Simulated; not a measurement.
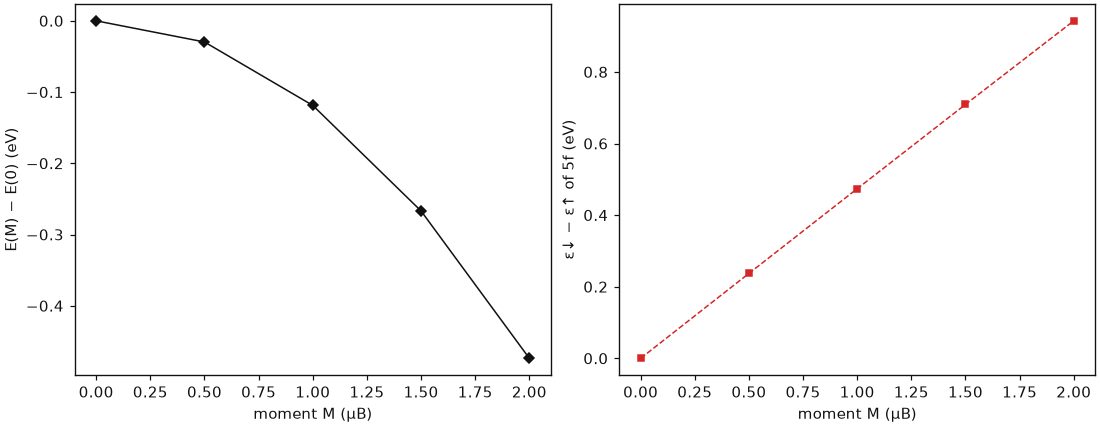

For Pa in [Rn] 5f2 6d1 7s2, the spin moment of the 5f shell is fixed at a series of values. Level of theory: scalar-relativistic Kohn-Sham, BLYP, spin-polarised, spherical densities, finite nucleus. Computed with the in-house radial solver. The plot shows the energy and the exchange splitting.

Question: Describe both curves.

Answer: The energy falls with the moment, to −0.474 eV at M = 2 μB, the largest moment run, in line with Hund's first rule (at fractional spins the functional's fractional-spin error adds to the fall). A fit E = −I M²/4 gives an exchange integral I of about 0.47 eV, and the exchange splitting grows nearly in proportion to M, to 0.943 eV (0.47 eV per μB).

Timing: 5 timed runs behind this took 0.45 to 0.46 s of wall time each (median 0.45 s), on one thread (processor not recorded).
